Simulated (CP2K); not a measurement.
# CH3BOSe (SMILES B[Se]C=O): a chain of runs, part 2 of 2

CP2K 2026.2.

### 3 Vibrational wavenumbers at PM3 (run 2)

File calc.inp:

```
&GLOBAL
  PROJECT_NAME calc
  RUN_TYPE VIBRATIONAL_ANALYSIS
  PRINT_LEVEL LOW
&END GLOBAL

&VIBRATIONAL_ANALYSIS
  DX 0.005
  INTENSITIES T
  NPROC_REP 1
  &PRINT
    &PROGRAM_RUN_INFO ON
    &END PROGRAM_RUN_INFO
  &END PRINT
&END VIBRATIONAL_ANALYSIS

&FORCE_EVAL
  METHOD QS
  &DFT
    &QS
      METHOD PM3
      EPS_DEFAULT 1.0E-10
      &SE
        &COULOMB
          CUTOFF [angstrom] 50
          RC_RANGE [angstrom] 0
        &END COULOMB
        &EXCHANGE
          CUTOFF [angstrom] 50
          RC_RANGE [angstrom] 0
        &END EXCHANGE
      &END SE
    &END QS
    &POISSON
      PERIODIC NONE
      POISSON_SOLVER ANALYTIC
    &END POISSON
    &SCF
      SCF_GUESS ATOMIC
      EPS_SCF 1.0E-08
      MAX_SCF 100
      ADDED_MOS 2
      &DIAGONALIZATION
        ALGORITHM STANDARD
      &END DIAGONALIZATION
      &MIXING
        METHOD DIRECT_P_MIXING
        ALPHA 0.4
      &END MIXING
    &END SCF
    &PRINT
      &MOMENTS
        PERIODIC F
        REFERENCE COM
        MAX_MOMENT 1
      &END MOMENTS
      &MULLIKEN OFF
      &END MULLIKEN
      &HIRSHFELD OFF
      &END HIRSHFELD
    &END PRINT
  &END DFT
  &SUBSYS
    &CELL
      ABC 14.7 16.8 13
      PERIODIC NONE
    &END CELL
    &COORD
      B      7.057734     9.691594     6.673112
      Se     8.508771     8.461942     6.983725
      C      7.891499     6.703898     6.454713
      O      6.822782     6.412168     6.016275
      H      6.000946     9.411250     6.243095
      H      7.247600    10.822442     6.937849
      H      8.699054     5.977558     6.621635
    &END COORD
  &END SUBSYS
&END FORCE_EVAL
```

Started as:

```bash
$ OMP_NUM_THREADS=1 cp2k.psmp calc.inp > calc.out
```

The log of the run:

```text
CP2K| version string:                                       CP2K version 2026.2
 CP2K| Input file name                                                  calc.inp

 GLOBAL| Basis set file name                                           BASIS_SET
 GLOBAL| Potential file name                                           POTENTIAL
 GLOBAL| Coordinate file name                                      __STD_INPUT__
 GLOBAL| Method name                                                        CP2K
 GLOBAL| Project name                                                       calc
 GLOBAL| Run type                                           VIBRATIONAL_ANALYSIS
 GLOBAL| FFT library                                                       FFTW3
 GLOBAL| Diagonalization library                                       ScaLAPACK
 GLOBAL| Global print level                                                  LOW
 GLOBAL| Total number of message passing processes                             1
 GLOBAL| Number of threads for this process                                    1
 GLOBAL| CPU model name                                                  UNKNOWN

 GENERATE|  Preliminary Number of Bonds generated:                             0
 GENERATE|  Achieved consistency in connectivity generation.

                                   2008 - 2015

 SEMIEMPIRICAL|                             Coulomb Integral cutoff/taper values
 SEMIEMPIRICAL| Cutoff [a.u.]                                             94.486
 SEMIEMPIRICAL| Taper  [a.u.]                                             94.486
 SEMIEMPIRICAL| Range  [a.u.]                                              0.000

 SEMIEMPIRICAL|                            Exchange Integral cutoff/taper values
 SEMIEMPIRICAL| Cutoff [a.u.]                                             94.486
 SEMIEMPIRICAL| Taper  [a.u.]                                             94.486
 SEMIEMPIRICAL| Range  [a.u.]                                              0.000

 TOTAL NUMBERS AND MAXIMUM NUMBERS

  Total number of            - Atomic kinds:                                   5
                             - Atoms:                                          7
                             - Shell sets:                                    11
                             - Shells:                                        11
                             - Primitive Cartesian functions:                 66
                             - Cartesian basis functions:                     19
                             - Spherical basis functions:                     19

  Maximum angular momentum of the orbital basis functions:                     1

 SCF PARAMETERS         Density guess:                                    ATOMIC
                        --------------------------------------------------------
                        max_scf:                                             100
                        max_scf_history:                                       0
                        max_diis:                                              4
                        --------------------------------------------------------
                        eps_scf:                                        1.00E-08
                        eps_scf_history:                                0.00E+00
                        eps_diis:                                       1.00E-01
                        eps_eigval:                                     1.00E-05
                        --------------------------------------------------------
                        level_shift [a.u.]:                             0.000000
                        added MOs                                         2    0
                        --------------------------------------------------------
                        Mixing method:                           DIRECT_P_MIXING
                        --------------------------------------------------------
                        No outer SCF

 *******************************************************************************
 *******************************************************************************
 **                                                                           **
 **  #  #   #    #                  #     #                      ##           **
 **  #  #        ###   # ##   ###  ####         ##   # #    ###   #           **
 **  #  #   #    #  #  ##    #  #   #     #    #  #  ## #  #  #   #           **
 **   ##    #    #  #  #     # ##   #     #    #  #  #  #  # ##   #           **
 **   ##    #    ###   #      # #    ##   #     ##   #  #   # #  ###          **
 **                                                                           **
 **   ##               ##                 #                                   **
 **  #  #  # #    ###   #    #  #   ###         ###                           **
 **  #  #  ## #  #  #   #    #  #  ##     #    ##                             **
 **                           ##                                              **
 **                                       2008 - 2015                         **
 *******************************************************************************
 *******************************************************************************

  (   0 :    0,   0)

[... 11 lines left out ...]
  Dipole moment [Debye]
[... 11 lines left out ...]
  Dipole moment [Debye]
[... 11 lines left out ...]
  Dipole moment [Debye]
[... 11 lines left out ...]
  Dipole moment [Debye]
[... 11 lines left out ...]
  Dipole moment [Debye]
[... 11 lines left out ...]
  Dipole moment [Debye]
[... 11 lines left out ...]
  Dipole moment [Debye]
[... 11 lines left out ...]
  Dipole moment [Debye]
[... 11 lines left out ...]
  Dipole moment [Debye]
[... 11 lines left out ...]
  Dipole moment [Debye]
[... 11 lines left out ...]
  Dipole moment [Debye]
[... 11 lines left out ...]
  Dipole moment [Debye]
[... 11 lines left out ...]
  Dipole moment [Debye]
[... 11 lines left out ...]
  Dipole moment [Debye]
[... 11 lines left out ...]
  Dipole moment [Debye]
[... 11 lines left out ...]
  Dipole moment [Debye]
[... 11 lines left out ...]
  Dipole moment [Debye]
[... 11 lines left out ...]
  Dipole moment [Debye]
[... 11 lines left out ...]
  Dipole moment [Debye]
[... 11 lines left out ...]
  Dipole moment [Debye]
[... 11 lines left out ...]
  Dipole moment [Debye]
[... 11 lines left out ...]
  Dipole moment [Debye]
[... 11 lines left out ...]
  Dipole moment [Debye]
[... 11 lines left out ...]
  Dipole moment [Debye]
[... 11 lines left out ...]
  Dipole moment [Debye]
[... 11 lines left out ...]
  Dipole moment [Debye]
[... 11 lines left out ...]
  Dipole moment [Debye]
[... 11 lines left out ...]
  Dipole moment [Debye]
[... 11 lines left out ...]
  Dipole moment [Debye]
[... 11 lines left out ...]
  Dipole moment [Debye]
[... 11 lines left out ...]
  Dipole moment [Debye]
[... 11 lines left out ...]
  Dipole moment [Debye]
[... 11 lines left out ...]
  Dipole moment [Debye]
[... 11 lines left out ...]
  Dipole moment [Debye]
[... 11 lines left out ...]
  Dipole moment [Debye]
[... 11 lines left out ...]
  Dipole moment [Debye]
[... 11 lines left out ...]
  Dipole moment [Debye]
[... 11 lines left out ...]
  Dipole moment [Debye]
[... 11 lines left out ...]
  Dipole moment [Debye]
[... 11 lines left out ...]
  Dipole moment [Debye]
[... 11 lines left out ...]
  Dipole moment [Debye]
[... 11 lines left out ...]
  Dipole moment [Debye]
[... 66 lines left out ...]
 VIB| Hessian in cartesian coordinates (mass weighted)
[... 82 lines left out ...]
                  16            17            18            19            20
     1 B    1.156828E-02  3.295792E-02 -1.059133E-02 -1.595989E-01  2.210218E-01
     2 B    5.615607E-03  3.604597E-03  8.382673E-04  1.717118E-01  2.345913E-01
     3 B   -3.241956E-02  1.253517E-02 -3.691180E-03 -2.780408E-02  1.204718E-01
[... 17 lines of this table left out ...]
    21 H   -7.237543E-01 -3.288981E-01 -2.982804E-02  1.509838E-04  9.901910E-04

                  21
     1 B   -3.329490E-03
     2 B   -3.643184E-03
     3 B   -1.835448E-03
     4 Se   2.101410E-04
     5 Se   3.436143E-03
     6 Se   6.719109E-04
     7 C   -2.426556E-01
     8 C    1.661421E-01
     9 C   -5.920065E-02
    10 O    3.828842E-02
    11 O    1.127763E-02
    12 O    1.585064E-02
    13 H    5.980268E-03
    14 H    2.023165E-03
    15 H    2.513781E-03
    16 H    1.565123E-03
    17 H    7.478486E-03
    18 H    1.860343E-03
    19 H    6.865910E-01
    20 H   -6.464291E-01
    21 H    1.368945E-01

 VIB| Frequencies after removal of the rotations and translations

 VIB| Internal  Low frequencies ---
 VIB|  3.3015683E-01  4.2891712E-01  1.3807607E+00  3.0392397E+00  6.2671776E+00
 VIB|  6.7849164E+00  7.9032042E+00  8.7792581E+00  9.7814170E+00  1.3845649E+01
 VIB|  2.5535099E+01  8.2213729E+01  1.5277062E+02  1.7046655E+02  1.8030493E+02
 VIB| No Raman intensities available. Check input

 VIB|                        NORMAL MODES - CARTESIAN DISPLACEMENTS
 VIB|
 VIB|                         1                    2                    3
 VIB|Frequency (cm^-1)  1.2610853242E+02    1.4373780838E+02    2.5789536436E+02
 VIB|IR int (KM/Mole)   1.9770899355E+01    1.5247343739E+00    8.5828317089E-01
 VIB|Red.Masses (a.u.)  2.4016205600E+00    3.5268359639E+00    1.0484063136E+00
 VIB|Frc consts (a.u.)  1.4453891190E-03    2.7575204576E-03    2.6388101393E-03
  ATOM  EL               X     Y     Z       X     Y     Z       X     Y     Z
     1  B               0.04  0.02 -0.11   -0.18 -0.30 -0.12    0.01  0.00 -0.02
     2  Se             -0.01 -0.01  0.03    0.06  0.00  0.02   -0.00 -0.00  0.01
     3  C               0.09  0.04 -0.24   -0.04  0.04 -0.01    0.01  0.01 -0.04
     4  O              -0.06 -0.03  0.16   -0.09  0.21  0.00    0.00  0.00 -0.00
     5  H               0.15  0.07 -0.42   -0.09 -0.61 -0.14   -0.22 -0.10  0.60
     6  H              -0.03 -0.01  0.07   -0.52 -0.22 -0.23    0.25  0.12 -0.68
     7  H               0.28  0.13 -0.77   -0.14 -0.08 -0.06    0.06  0.03 -0.17

 VIB|                         4                    5                    6
 VIB|Frequency (cm^-1)  3.8261924241E+02    5.4944006973E+02    5.7168471337E+02
 VIB|IR int (KM/Mole)   3.2630042891E-01    2.3561840334E+00    4.8367467087E+01
 VIB|Red.Masses (a.u.)  7.6499729003E+00    1.3882679938E+00    3.9728686210E+00
 VIB|Frc consts (a.u.)  4.2382342471E-02    1.5860081448E-02    4.9137019213E-02
  ATOM  EL               X     Y     Z       X     Y     Z       X     Y     Z
     1  B              -0.04  0.02 -0.01    0.04  0.15  0.04   -0.39  0.30 -0.09
     2  Se             -0.09 -0.09 -0.05   -0.01 -0.03 -0.01    0.07 -0.03  0.02
     3  C               0.33 -0.04  0.11    0.02  0.04  0.01    0.01 -0.09 -0.01
     4  O               0.19  0.45  0.15    0.03  0.03  0.02   -0.03 -0.01 -0.01
     5  H              -0.17  0.49  0.02    0.25 -0.58 -0.01   -0.47  0.57 -0.07
     6  H               0.46 -0.09  0.15   -0.66  0.31 -0.18   -0.28  0.27 -0.05
     7  H               0.17 -0.23  0.02    0.05  0.08  0.03   -0.06 -0.17 -0.05

 VIB|                         7                    8                    9
 VIB|Frequency (cm^-1)  6.1700108756E+02    6.5029922330E+02    6.8641254961E+02
 VIB|IR int (KM/Mole)   9.8040049631E+01    8.6041922754E+01    8.5454362290E+00
 VIB|Red.Masses (a.u.)  5.0111969401E+00    1.3071904100E+00    1.1489747177E+00
 VIB|Frc consts (a.u.)  7.2194610025E-02    2.0919763407E-02    2.0486716021E-02
  ATOM  EL               X     Y     Z       X     Y     Z       X     Y     Z
     1  B              -0.10 -0.04 -0.04    0.06  0.03 -0.16   -0.09  0.08 -0.02
     2  Se              0.01 -0.07 -0.01   -0.00 -0.00  0.01    0.00 -0.00  0.00
     3  C              -0.09  0.53  0.06    0.00  0.00 -0.01   -0.00  0.00  0.00
     4  O               0.09 -0.06  0.02   -0.00 -0.00  0.01   -0.00 -0.00 -0.00
     5  H              -0.20  0.29 -0.02   -0.24 -0.11  0.65    0.11 -0.69 -0.08
     6  H               0.20 -0.11  0.05   -0.23 -0.11  0.64    0.66 -0.07  0.23
     7  H               0.06  0.68  0.14   -0.01 -0.01  0.04   -0.02 -0.02 -0.01

 VIB|                        10                   11                   12
 VIB|Frequency (cm^-1)  8.1665942961E+02    1.1090550408E+03    1.9900156977E+03
 VIB|IR int (KM/Mole)   9.6379199004E-02    1.7748966497E+02    7.0556100231E+02
 VIB|Red.Masses (a.u.)  1.5613862586E+00    1.1276284546E+00    9.8142470316E+00
 VIB|Frc consts (a.u.)  3.9407942413E-02    5.2488440724E-02    1.4708264615E+00
  ATOM  EL               X     Y     Z       X     Y     Z       X     Y     Z
     1  B              -0.00 -0.00  0.01    0.01  0.00  0.00    0.01 -0.00  0.00
     2  Se             -0.00 -0.00  0.01   -0.00  0.00 -0.00   -0.00 -0.00 -0.00
     3  C               0.07  0.03 -0.20    0.01  0.08  0.02    0.58  0.20  0.25
     4  O              -0.02 -0.01  0.06    0.04 -0.03  0.01   -0.46 -0.12 -0.19
     5  H              -0.00 -0.00  0.01    0.02 -0.01  0.00    0.02 -0.00  0.01
     6  H               0.03  0.01 -0.09   -0.03  0.01 -0.01   -0.02  0.01 -0.01
     7  H              -0.33 -0.16  0.90   -0.63 -0.69 -0.35    0.42 -0.33  0.09

 VIB|                        13                   14                   15
 VIB|Frequency (cm^-1)  2.7127154581E+03    2.8655231282E+03    2.9470542084E+03
 VIB|IR int (KM/Mole)   2.1233939930E+00    2.7200498315E-01    9.7214961407E+00
 VIB|Red.Masses (a.u.)  1.0615916726E+00    1.1291754974E+00    1.1006139211E+00
 VIB|Frc consts (a.u.)  2.9563607812E-01    3.5088170660E-01    3.6174513179E-01
  ATOM  EL               X     Y     Z       X     Y     Z       X     Y     Z
     1  B              -0.05  0.05 -0.01   -0.07 -0.08 -0.04    0.00  0.00  0.00
     2  Se              0.00 -0.00  0.00    0.00 -0.00  0.00   -0.00 -0.00 -0.00
     3  C              -0.00 -0.00 -0.00   -0.00 -0.00 -0.00    0.07 -0.05  0.02
     4  O               0.00  0.00  0.00    0.00  0.00  0.00   -0.01 -0.00 -0.00
     5  H               0.61  0.14  0.25    0.66  0.17  0.27   -0.01 -0.00 -0.00
     6  H              -0.09 -0.71 -0.16    0.10  0.65  0.15   -0.00 -0.01 -0.00
     7  H               0.00 -0.00  0.00   -0.01  0.01 -0.00   -0.72  0.68 -0.14

 MEMORY| Estimated peak process memory [MiB]                                 147

 -------------------------------------------------------------------------------
 -                                                                             -
 -                                T I M I N G                                  -
 -                                                                             -
 -------------------------------------------------------------------------------
 SUBROUTINE                       CALLS  ASD         SELF TIME        TOTAL TIME
                                MAXIMUM       AVERAGE  MAXIMUM  AVERAGE  MAXIMUM
 CP2K                                 1  1.0    0.002    0.002    1.479    1.479
 vb_anal                              1  2.0    1.460    1.460    1.473    1.473
 -------------------------------------------------------------------------------

 -------------------------------------------------------------------------------
```

Wall time 1.7 s (1 thread of Arm Neoverse V2, shared host).

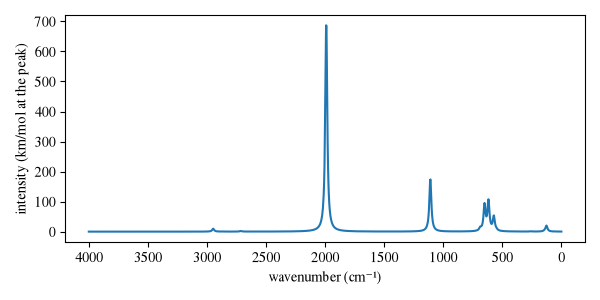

Harmonic infrared spectrum, unscaled, lines broadened by 10 cm⁻¹.

### 4 Results

What follows sums up all 2 parts.

```
                               quantity           value
    run 1, PM3: total energy at the end    -26.11489 Eh
              run 1, PM3: dipole moment          0.27 D
          run 1, PM3: heat of formation  -21.6 kcal/mol
 run 2, PM3: lowest harmonic wavenumber        126 cm⁻¹
run 2, PM3: highest harmonic wavenumber       2947 cm⁻¹
          run 2, PM3: zero-point energy     98.3 kJ/mol
```

The optimisation (run 1, PM3) took 22 steps. All 15 modes (run 2, PM3) are real, so the shape is a minimum at this level.
